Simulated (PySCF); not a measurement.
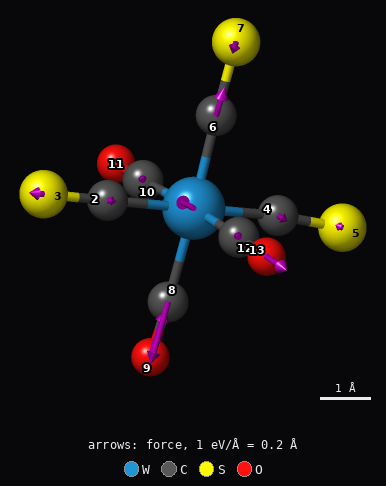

Starting geometry of WC$_{6}$S$_{3}$O$_{3}$ with the computed forces as purple arrows. Style: ball-and-stick. Shown at a tilt.

The start comes from GFN2-xTB. Its atoms were then displaced at random by about 0.03 Å.

Computed with PBE0-D3(BJ)/def2-SVP geometry optimisation, gas phase (PySCF). 

> Is this structure relaxed? If not, where do the atoms go?

It isn't relaxed: the largest force vector, on a C atom, is 6.59 eV/Å. The final displacements follow the starting forces only in part (cosine between the two patterns 0.40). The energy falls by 0.739 eV in 7 geometry steps. The largest move after the best rigid fit is that of an O atom, 0.15 Å. Largest moves by element: O 0.15 Å, C 0.13 Å, S 0.09 Å, W 0.09 Å. Among the contacts that change: C–W 1.931 → 2.082 Å, C–W 2.032 → 2.114 Å, C–W 1.962 → 2.026 Å, C–O 1.194 → 1.140 Å. Among the angles between lasting bonds that change: C–W–C 174.5° → 179.9°, W–C–O 174.8° → 179.9°, C–W–C 85.9° → 90.9°. Cost: 7.2 min on 1 thread of Arm Neoverse V1, with other jobs on the host.
